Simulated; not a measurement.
**F-SiSi-F chair monolayer in a perpendicular field**

Wanted: the out-of-plane response of the F-SiSi-F chair monolayer. A positive field points along +c.

Method: plane-wave DFT, r2SCAN-D4, built-in PAW, in the first sound run; inputs show where later runs differ.

### Step 1. The structure

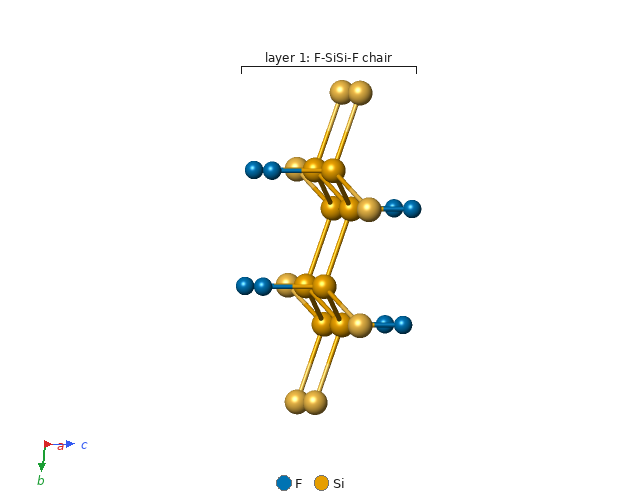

Start, viewed from the side, with the c axis across the page; fluorine blue, silicon orange. 2×2×1 cells are drawn. Some periodic images of atoms are drawn too.

The cell holds 4 atoms: 2 F and 2 Si. Its edges and angles: a = 3.663 Å, b = 3.663 Å, c = 39.200 Å, α = 90.0°, β = 90.0°, γ = 120.0°. Vacuum lies along c.

### Step 2. Relaxation

The starting cell is a guess, so the in-plane lattice and the atoms are relaxed first, with the slab cut off from its images along the normal.

input.yaml

```yaml
crystal:
  lattice:
    - [3.663, 0.0, 0.0]
    - [-1.8315, 3.1722510541, 0.0]
    - [0.0, 0.0, 39.2000000002]
  atoms:
    - { symbol: F, position: [0.6666666667, 0.3333333333, 0.4477040816] }
    - { symbol: Si, position: [0.6666666667, 0.3333333333, 0.4905612245] }
    - { symbol: Si, position: [0.3333333333, 0.6666666667, 0.5094387755] }
    - { symbol: F, position: [0.3333333333, 0.6666666667, 0.5522959184] }
  periodic: [true, true, false]
kpoints:
  mp_grid: { grid: [12, 12, 1] }
hamiltonian:
  xc: r2scan
  dispersion: d4
scf:
  occupations: { method: fermi_dirac, width: 0.05 }
  convergence: { dr2_threshold: 1.0e-09 }
relax:
  f_tol: 0.004
  max_steps: 90
  cell: {}
output:
  write_potential: true
  write_density: true
  volumetric_format: npy
```

Started as:

```bash
$ dft run input.yaml --threads 4 --pin off --max-ram 6144MiB --backend cpu --events-out ev --progress --plain --runs-dir out
```

Numbers of over 12 decimals in the logs are rounded to 6 here.

The program printed:

```text
Warning: relax.cell: scf.convergence.dr2_threshold = 1e-9 eV is looser than the 2.01197122807e-10 eV advised for a relaxation that steers and ends on the stress (1e-10 eV for each atom of the cell: 4, times the square of relax.cell.stress_2d_tol = 0.05 N/m over 14.1 Å (the atoms' height at the walk's start and 5 Å past either face), 3.546e-2 GPa, over a crystal's default 0.05). What an SCF threshold leaves in a stress goes as its square root, and in the free energy as the threshold itself, and one threshold admits the most on a small cell: [figures from the program's tests cut] Set scf.convergence.dr2_threshold to 2.01197122807e-10 eV or tighter. [rest of the remark cut]
Engine: dft, x86_64-unknown-linux-gnu
Pseudopotentials: kind: paw
Pseudopotential: F, paw, valence charge 7, recommended cutoff 500 eV (meta_gga), F.paw
Pseudopotential: Si, paw, valence charge 4, recommended cutoff 500 eV (meta_gga), Si.paw
Functional definition: r2SCAN
  parameter k0 = 0.174
  parameter k1 = 0.065
  parameter a1 = 4.9479
  exchange = r2scan_x(k0 = k0, k1 = k1, a1 = a1)
  correlation = r2scan_c
Crystal: 4 atoms, lattice volume = 455.502 Å³
Basis set: ecut = 500 eV, 11639 PW (Γ), exchange–correlation on 108×108×1152 points (64 copies of the dense FFT grid, shifted against one another)
Bands: 15, of which v1, the nominal top of the filled ones, is band 11 counted from 1 (10 counted from 0)
Symmetry: 12 space group operations
Space group: P-3m1 (ITA 164), of the structure as read, at distance tolerance 7.7e-5 Å
k-points: 19 of 144
Non-local potential: F, projectors of the file, l = 0: 2, l = 1: 2, l = 2: 1
Non-local potential: Si, projectors of the file, l = 0: 2, l = 1: 2, l = 2: 2
PAW form: soft (Blöchl's): semilocal exchange-correlation on the pseudo side does not see the compensation charge
PAW frozen core: F, regenerated for the run's functional (the file was generated under x = pbe(κ = 0.804, μ = 0.219515), c = pbe(β = 0.066725))
PAW frozen core: Si, regenerated for the run's functional (the file was generated under x = pbe(κ = 0.804, μ = 0.219515), c = pbe(β = 0.066725))
PAW one-centre angular grid: F, 302 points (default); XC on 160 Gauss nodes
PAW one-centre angular grid: Si, 302 points (default); XC on 160 Gauss nodes
Initial density: superposition of atomic densities (neutral atoms: chi_scale 0, normalization atom), corrected by the library's trained network
Initial wavefunctions: pseudopotential atomic-orbital guess
Functional: x = r2scan, c = r2scan; τ floored in thin density (d = 2e-4 eV/Å³)
SCF iter   1: F=—  HF=-2898.588013 eV  |F-HF|=—  |Δ(HF+E_count)|=         —  Δρ=3.83e-3  dr2=7.23e-2  dr2_τ=1.21e-1  ethr=1.77e-3  ⟨swp⟩=12.4  Hψ=2774  notcnv=0
preconditioner: auto → Resta (q_TF=auto, 1.646 Å⁻¹)  ε∞=1.5  [insulator: Δε(μ)=0.290 eV  Ē_g=10.642 eV  σ=0.050 eV  W_gap=0.89  n_scr=20 (ndim 8)  ℏωp=7.4 eV  f_vac=0.828  D(μ)=0.04/eV (n_scr^D=0)  ε∞_Penn≈1.5  vacuum switching on, ρ_ref=8.2e-3 e/Å³]
SCF iter   2: F=—  HF=-2898.658623 eV  |F-HF|=—  |Δ(HF+E_count)|=   7.06e-2  Δρ=2.37e-3  dr2=1.25e-2  dr2_τ=1.48e-3  ethr=3.28e-4  ⟨swp⟩=4.3  Hψ=904  notcnv=0
SCF iter   3: F=—  HF=-2898.659438 eV  |F-HF|=—  |Δ(HF+E_count)|=   8.15e-4  Δρ=9.42e-4  dr2=3.76e-3  dr2_τ=1.73e-4  ethr=5.66e-5  ⟨swp⟩=3.0  Hψ=627  notcnv=0
SCF iter   4: F=—  HF=-2898.659941 eV  |F-HF|=—  |Δ(HF+E_count)|=   5.04e-4  Δρ=1.53e-4  dr2=1.09e-4  dr2_τ=1.03e-5  ethr=1.71e-5  ⟨swp⟩=3.4  Hψ=606  notcnv=0
SCF iter   5: F=—  HF=-2898.659948 eV  |F-HF|=—  |Δ(HF+E_count)|=   6.51e-6  Δρ=2.83e-5  dr2=1.95e-6  dr2_τ=2.77e-7  ethr=4.95e-7  ⟨swp⟩=3.1  Hψ=586  notcnv=0
SCF iter   6: F=—  HF=-2898.660012 eV  |F-HF|=—  |Δ(HF+E_count)|=   6.43e-5  Δρ=5.13e-6  dr2=7.58e-8  dr2_τ=6.93e-9  ethr=8.85e-9  ⟨swp⟩=3.3  Hψ=638  notcnv=0
SCF iter   7: F=-2898.660012 eV  HF=-2898.660012 eV  |F-HF|=4.72e-9  |Δ(HF+E_count)|=   2.60e-7  Δρ=5.95e-7  dr2=9.51e-10  dr2_τ=1.04e-10  ethr=4.55e-12  ⟨swp⟩=10.9  Hψ=2784  notcnv=0
SCF 1 converged in 7 iterations: F = -2898.660012 eV  dr2 = 9.51e-10
  greatest PAW one-centre occupation: 0.935 electrons in one spin orbital (limit 2), on the F atom at site 3 (counted from 0), in its partial waves of l = 0
relax step   1: F+E_penalty+E_count = -2898.66001246 eV  Δ(F+E_penalty+E_count) = +0.000e0 eV  max|allowed force component| = 2.579e0 eV/Å  Δτ_max = 0.0000 Å  P = +6.912 N/m  Ω = 455.502 Å³  fix = [c, alpha, beta]  reactions: c +0.000 N/m  (7 SCF iters, accepted)
Crystal: 4 atoms, lattice volume = 488.633 Å³
Basis set: ecut = 500 eV, 12275 PW (Γ), exchange–correlation on 108×108×1152 points (64 copies of the dense FFT grid, shifted against one another)
Initial density: handed on by an earlier stage of this run
Initial wavefunctions: those handed on with the density
iter 1 solved again at ethr=2.17e-4 eV; its pass at ethr=3.10e-3 eV (dr2=4.77e-2 eV) is discarded
SCF iter   1: F=—  HF=-2898.668437 eV  |F-HF|=—  |Δ(HF+E_count)|=         —  Δρ=4.89e-3  dr2=4.86e-2  dr2_τ=3.90e-1  ethr=2.17e-4  ⟨swp⟩=2.8  Hψ=2779  notcnv=0
preconditioner: auto → Resta (q_TF=auto, 1.627 Å⁻¹)  ε∞=1.5  [insulator: Δε(μ)=0.667 eV  Ē_g=10.524 eV  σ=0.050 eV  W_gap=1.00  n_scr=20 (ndim 8)  ℏωp=7.1 eV  f_vac=0.836  D(μ)=0.00/eV (n_scr^D=0)  ε∞_Penn≈1.5  vacuum switching on, ρ_ref=8.0e-3 e/Å³]
SCF iter   2: F=—  HF=-2898.994073 eV  |F-HF|=—  |Δ(HF+E_count)|=   3.26e-1  Δρ=2.24e-3  dr2=1.31e-2  dr2_τ=1.31e-3  ethr=2.17e-4  ⟨swp⟩=3.9  Hψ=674  notcnv=0
SCF iter   3: F=—  HF=-2898.993648 eV  |F-HF|=—  |Δ(HF+E_count)|=   4.25e-4  Δρ=1.16e-3  dr2=2.56e-3  dr2_τ=3.90e-4  ethr=5.97e-5  ⟨swp⟩=2.4  Hψ=592  notcnv=0
SCF iter   4: F=—  HF=-2898.993799 eV  |F-HF|=—  |Δ(HF+E_count)|=   1.51e-4  Δρ=2.06e-4  dr2=7.22e-5  dr2_τ=1.37e-5  ethr=1.17e-5  ⟨swp⟩=3.2  Hψ=648  notcnv=0
SCF iter   5: F=—  HF=-2898.993862 eV  |F-HF|=—  |Δ(HF+E_count)|=   6.33e-5  Δρ=5.16e-5  dr2=5.00e-6  dr2_τ=5.04e-7  ethr=3.28e-7  ⟨swp⟩=2.9  Hψ=596  notcnv=0
SCF iter   6: F=—  HF=-2898.993865 eV  |F-HF|=—  |Δ(HF+E_count)|=   2.91e-6  Δρ=5.53e-6  dr2=8.20e-8  dr2_τ=2.72e-8  ethr=2.27e-8  ⟨swp⟩=2.6  Hψ=589  notcnv=0
SCF iter   7: F=—  HF=-2898.993926 eV  |F-HF|=—  |Δ(HF+E_count)|=   6.12e-5  Δρ=1.20e-6  dr2=3.56e-9  dr2_τ=4.80e-10  ethr=3.73e-10  ⟨swp⟩=2.9  Hψ=582  notcnv=0
SCF iter   8: F=-2898.993926 eV  HF=-2898.993926 eV  |F-HF|=3.14e-11  |Δ(HF+E_count)|=   3.54e-9  Δρ=1.12e-7  dr2=4.69e-11  dr2_τ=3.67e-12  ethr=4.55e-12  ⟨swp⟩=11.1  Hψ=2265  notcnv=0
SCF 2 converged in 8 iterations: F = -2898.993926 eV  dr2 = 4.69e-11
[...]
relax step   3: F+E_penalty+E_count = -2899.12098586 eV  Δ(F+E_penalty+E_count) = -1.271e-1 eV  max|allowed force component| = 5.922e-2 eV/Å  Δτ_max = 0.0308 Å  P = +0.366 N/m  Ω = 516.435 Å³  energy of the carried Pulay correction = -2.655e-3 eV  fix = [c, alpha, beta]  reactions: c +0.000 N/m  (8 SCF iters, accepted)
[...]
relax step   4: F+E_penalty+E_count = -2899.12189556 eV  Δ(F+E_penalty+E_count) = -9.097e-4 eV  max|allowed force component| = 6.963e-2 eV/Å  Δτ_max = 0.0120 Å  P = +0.104 N/m  Ω = 521.684 Å³  energy of the carried Pulay correction = -2.860e-3 eV  fix = [c, alpha, beta]  reactions: c +0.000 N/m  (7 SCF iters, accepted)
[...]
relax step   5: F+E_penalty+E_count = -2899.12241080 eV  Δ(F+E_penalty+E_count) = -5.152e-4 eV  max|allowed force component| = 3.282e-2 eV/Å  Δτ_max = 0.0077 Å  P = -0.081 N/m  Ω = 522.811 Å³  energy of the carried Pulay correction = -2.903e-3 eV  fix = [c, alpha, beta]  reactions: c -0.000 N/m  (8 SCF iters, accepted)
[...]
relax step   6: F+E_penalty+E_count = -2899.12254223 eV  Δ(F+E_penalty+E_count) = -1.314e-4 eV  max|allowed force component| = 1.062e-4 eV/Å  Δτ_max = 0.0015 Å  P = -0.005 N/m  Ω = 522.090 Å³  energy of the carried Pulay correction = -2.876e-3 eV  fix = [c, alpha, beta]  reactions: c -0.000 N/m  (6 SCF iters, accepted)
Basis set: ecut = 500 eV, 13229 PW (Γ), exchange–correlation on 120×120×1152 points (64 copies of the dense FFT grid, shifted against one another)
Initial wavefunctions: pseudopotential atomic-orbital guess (no wavefunctions were taken with the density)
iter 1 solved again at ethr=2.89e-7 eV; its pass at ethr=3.10e-3 eV (dr2=6.35e-5 eV) is discarded
SCF iter   1: F=—  HF=-2899.118180 eV  |F-HF|=—  |Δ(HF+E_count)|=         —  Δρ=1.21e-4  dr2=5.64e-6  dr2_τ=1.02e-5  ethr=2.89e-7  ⟨swp⟩=4.8  Hψ=3872  notcnv=0
preconditioner: auto → Resta (q_TF=auto, 1.609 Å⁻¹)  ε∞=1.4  [insulator: Δε(μ)=0.823 eV  Ē_g=10.627 eV  σ=0.050 eV  W_gap=1.00  n_scr=20 (ndim 8)  ℏωp=6.9 eV  f_vac=0.839  D(μ)=0.00/eV (n_scr^D=0)  ε∞_Penn≈1.4  vacuum switching on, ρ_ref=8.2e-3 e/Å³]
SCF iter   2: F=—  HF=-2899.122875 eV  |F-HF|=—  |Δ(HF+E_count)|=   4.69e-3  Δρ=6.11e-5  dr2=1.08e-6  dr2_τ=2.91e-5  ethr=2.57e-8  ⟨swp⟩=3.2  Hψ=748  notcnv=0
SCF iter   3: F=—  HF=-2899.124354 eV  |F-HF|=—  |Δ(HF+E_count)|=   1.48e-3  Δρ=2.26e-5  dr2=2.70e-7  dr2_τ=2.64e-6  ethr=4.93e-9  ⟨swp⟩=3.7  Hψ=760  notcnv=0
SCF iter   4: F=—  HF=-2899.124589 eV  |F-HF|=—  |Δ(HF+E_count)|=   2.35e-4  Δρ=8.31e-6  dr2=9.16e-8  dr2_τ=2.11e-7  ethr=1.23e-9  ⟨swp⟩=3.2  Hψ=682  notcnv=0
SCF iter   5: F=—  HF=-2899.124614 eV  |F-HF|=—  |Δ(HF+E_count)|=   2.54e-5  Δρ=2.28e-6  dr2=1.37e-8  dr2_τ=9.62e-9  ethr=4.16e-10  ⟨swp⟩=2.9  Hψ=589  notcnv=0
SCF iter   6: F=—  HF=-2899.124616 eV  |F-HF|=—  |Δ(HF+E_count)|=   1.75e-6  Δρ=7.47e-7  dr2=1.99e-9  dr2_τ=7.57e-10  ethr=6.23e-11  ⟨swp⟩=3.4  Hψ=626  notcnv=0
iter 7 met the thresholds in force, and the SCF goes on: an eigenvalue changes by 1.13 meV, over its tolerance of 1.04 meV (output.eigenvalues, Limitations)
SCF iter   7: F=-2899.124616 eV  HF=-2899.124616 eV  |F-HF|=4.92e-9  |Δ(HF+E_count)|=   7.12e-8  Δρ=1.07e-7  dr2=6.29e-11  dr2_τ=1.46e-11  ethr=4.55e-12  ⟨swp⟩=15.3  Hψ=2369  notcnv=0
SCF iter   8: F=-2899.124616 eV  HF=-2899.124616 eV  |F-HF|=9.70e-10  |Δ(HF+E_count)|=   4.01e-9  Δρ=8.25e-9  dr2=3.29e-13  dr2_τ=8.96e-14  ethr=1.00e-12  ⟨swp⟩=6.3  Hψ=1669  notcnv=0
SCF 7 converged in 8 iterations: F = -2899.124616 eV  dr2 = 3.29e-13
relax step   7: F+E_penalty+E_count = -2899.12461629 eV  Δ(F+E_penalty+E_count) = -2.074e-3 eV  max|allowed force component| = 9.947e-4 eV/Å  Δτ_max = 0.0000 Å  P = -0.001 N/m  Ω = 522.090 Å³  fix = [c, alpha, beta]  reactions: c -0.000 N/m  stress off target by 8.35e-4 N/m on what of the cell is left free  SCF on the basis re-selected at this cell (its energy is not comparable with the rows above)  (8 SCF iters)
basis re-selected at this cell: Δ(F+E_penalty+E_count) = -2.074e-3 eV, ΔP = +0.004 N/m vs the last step (what re-selecting the basis moved, of the pressure what is left beyond the Pulay correction that the steps carried, after the strain that the cell walked since its last selection, with what the two solves' SCF thresholds leave and, on support functions, any second-order correction that the steps lacked; it is no measure of the basis error at this ecutwfc). The dense FFT grid was sized anew with the basis: this SCF ran on 30×30×288 points, the steps before it on 27×27×288, so part of this shift can come from that change (see relax.cell in the input reference). [rest of the remark cut]
WARN: The output density's exchange-correlation potential varies sharply where the density is thin. Do not read a vacuum level from v_tot or v_xc, or from such a field of the output density. On a cell that repeats whose density bears no net charge and no dipole along the vacuum's axis use v_es (v_loc + v_h of the components); under efield.dipole_correction with no amplitude use v_es + v_field, which holds any externa [...]
SCF converged after 8 iterations
an eigenvalue changed by more than its tolerance at an iteration that met the thresholds in force, so the SCF went on 1 time: the last check found none over its tolerance
Free energy (F): -2899.124616 eV
Harris-Foulkes:  -2899.124616 eV  (|F-HF|=9.70e-10)
Internal energy: -2899.124610 eV  (E = F + TS)
E sigma→0 (E₀):  -2899.124613 eV
Entropy (-TS):   -0.000006 eV (-0.001 meV/atom)
Fermi energy:    -6.068884 eV
--- Per-component energies (eV) ---
  E_band       = -351.352155
  E_kinetic    = 499.867391
  E_local      = -27685.004068  (includes V_loc(G=0)·N_el)
  E_nonlocal   = 194.258295
  E_hartree    = 13546.836832
  E_xc         = -260.986962
  E_vxc        = -332.667496  (∫ρ·V_xc dr)
  E_paw        = -1445.033005  (= ΣΔE_a)
  E_vpaw       = -143.797448  (= ΣTr[D̂ρ^β])
  E_aug_tail   = 0.002088  (compensation charges beyond the density's cutoff)
  E_vtau       = 22.315426  (kinetic-family band-sum trace: ∫τ·v_τ [+ j·A + Jᵃ·Aᵃ] dr)
  E_ewald      = 12251.296670
  E_disp       = -0.146202  (pairwise vdW)
  E_core_change = -0.215649  (= ΣΔE_core)
  E_smearing   = -0.000006  (= −TS)
  E_closure    = -0.000000  (closes the sum)
  Σ components = -2899.124616   (vs F -2899.124616, Δ=0.00e0)
--- Forces (eV/Å), atoms counted from 1 ---
  atom   1  F      0.00000000    -0.00000000     0.00099467
  atom   2  Si     0.00000000    -0.00000000    -0.00082193
  atom   3  Si    -0.00000000     0.00000000     0.00082193
  atom   4  F     -0.00000000     0.00000000    -0.00099467
  max |Σ_I F_I| component: 2.31e-18 eV/Å
--- 2D stress c σ (N/m, compression-positive) ---
       -0.000835      -0.000000      -0.000000
        0.000000      -0.000835       0.000000
       -0.000000       0.000000      -0.000000
  P = ½ c Tr σ = -0.0008 N/m
--- Band table (eV; the first three rows and the last of 19) ---
  k-point 0: bands = [... 7 lower, -12.0570, -12.0570, -6.4981, -6.4981, -5.6826, -2.5283, -2.5283, -1.9311]
  k-point 1: bands = [... 7 lower, -12.0593, -12.0406, -7.0896, -6.6331, -5.3939, -2.6301, -2.2230, -1.5370]
  k-point 2: bands = [... 7 lower, -12.0671, -11.9966, -8.1051, -6.9372, -5.0186, -2.9395, -1.4132, -0.5029]
  k-point 18: bands = [... 7 lower, -12.2612, -11.1365, -11.1365, -9.2465, -1.6589, -1.6589, 0.0975, 0.1153]
  the weakly bound empty levels are not read free of the cell's end (no_gap_told)
--- Relaxed structure (6 steps of the walk, 6 accepted, 1 SCFs on fresh bases) ---
  F+E_penalty+E_count = -2899.12461629 eV   max|allowed force component| = 9.947e-4 eV/Å   (the final SCF, on the basis selected at the relaxed cell)
  cell:  # Å, volume = 522.0897 Å³
    - [3.921608, 0.0, 0]
    - [-1.960804, 3.396212, 0]
    - [0, 0, 39.2000000002]
  atoms:
    - { symbol: F, position: [0.666667, 0.333333, 0.449886] }
    - { symbol: Si, position: [0.666667, 0.333333, 0.490927] }
    - { symbol: Si, position: [0.333333, 0.666667, 0.509073] }
    - { symbol: F, position: [0.333333, 0.666667, 0.550114] }
```

It took 36 s on 4 threads of Intel Xeon Platinum 8488C (Sapphire Rapids), shared host; peak memory 1.9 GiB; 2.1 min of CPU time.

The steps of the relaxation:

```csv
step,energy less that of the first step (eV),largest force component (eV/Å),volume (Å³)
1,0.0000,2.5789,455.50
2,-0.3339,1.5873,488.63
3,-0.4610,0.0592,516.44
4,-0.4619,0.0696,521.68
5,-0.4624,0.0328,522.81
6,-0.4625,0.0001,522.09
7*,-0.4646,0.0010,522.09
```

Relaxation steps marked * repeat the geometry before them on a plane-wave basis chosen anew for their cell, so energy and pressure can jump there.

Forces are held to the 12 operations that the run works with; a distortion that breaks them can't arise in this run.

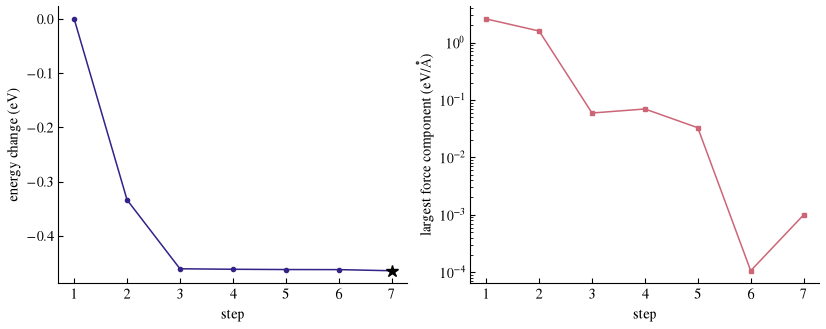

Energy and largest force along the relaxation. Stars mark steps on a basis chosen anew.

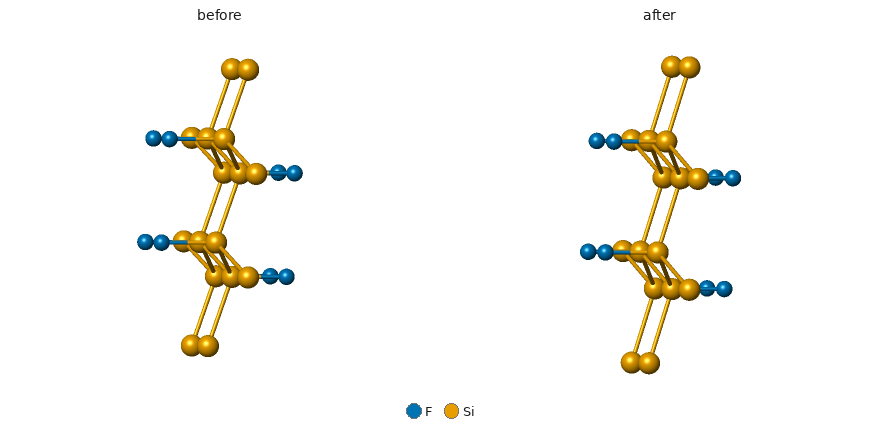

The structure before and after the relaxation, drawn at the same scale.

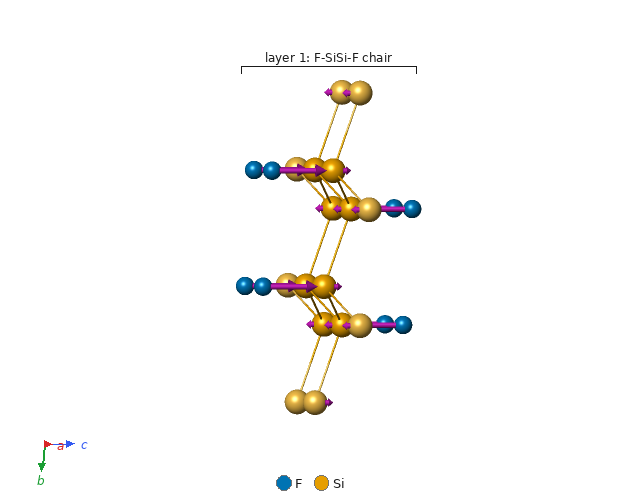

Displacements in the relaxation, exaggerated, measured against the changing cell; the longest in the cell stands for 0.09 Å. 2×2×1 cells are drawn. Some periodic images of atoms are drawn too.

```csv
cell as run,before,after,change
a (Å),3.663,3.922,+7.1 %
b (Å),3.663,3.922,+7.1 %
```

The atoms that moved most (Å, along periodic axes as changes of fractional coordinates times the final cell, across vacuum about the mean position):

```csv
atom,dx,dy,dz,length
F4,0.000,0.000,-0.086,0.086
F1,0.000,0.000,0.086,0.086
Si2,0.000,0.000,0.014,0.014
Si3,0.000,0.000,-0.014,0.014
```

The relaxed structure:

```cif
data_structure
_symmetry_space_group_name_H-M 'P 1'
_symmetry_Int_Tables_number 1
_cell_length_a 3.9216
_cell_length_b 3.9216
_cell_length_c 39.2000
_cell_angle_alpha 90.000
_cell_angle_beta 90.000
_cell_angle_gamma 120.000
_cell_volume 522.09
loop_
_atom_site_label
_atom_site_type_symbol
_atom_site_fract_x
_atom_site_fract_y
_atom_site_fract_z
_atom_site_occupancy
F1 F 0.66667 0.33333 0.44989 1
Si2 Si 0.66667 0.33333 0.49093 1
Si3 Si 0.33333 0.66667 0.50907 1
F4 F 0.33333 0.66667 0.55011 1
```

The lattice constant a goes from 3.663 to 3.922 Å.

(Continued in part 2 of 4.)

[Logs are printed without paths, hosts, clocks, repeated set-up lines and the standing remarks that a program may print on its own settings, such as how far it seeks lower states.]

[Hosts, paths, dates, database ids (printed as entryN), source tags and the programs' standing remarks are cut or masked in the printed files.]

[Maps of the electrostatic potential energy from the program leave out the sawtooth potential of an applied field or a dipole correction, so their vacuum need not be flat; planar profiles and work functions include it.]
